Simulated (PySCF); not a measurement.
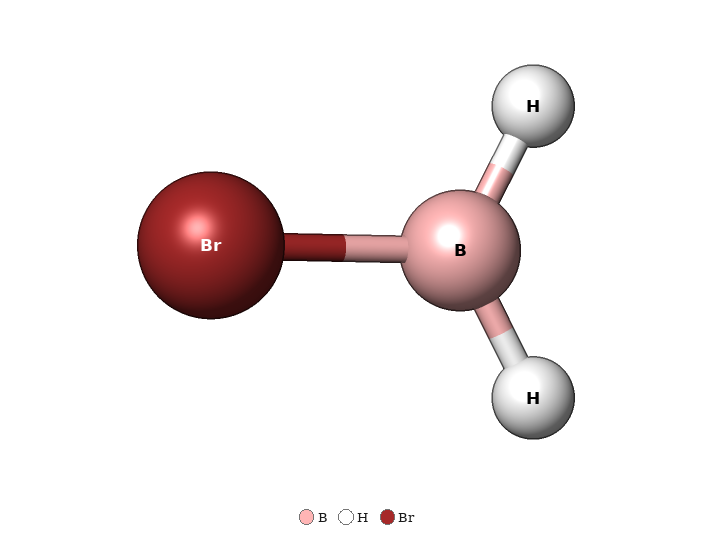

Computed geometry: PBE0-D4/def2-TZVP optimisation. No frequency run is at hand to confirm it as a minimum. Method: RHF-CCSD(T), frozen core/def2-TZVPP, density fitting (PySCF 2.14.0).

Question: Estimate the T1 diagnostic.

Answer: 0.010.

The CCSD(T)/def2-TZVPP run behind this (4 atoms in its input) needed 88 s of wall time on 4 threads of virtual AMD Turin. The host was shared, so the time is rough.
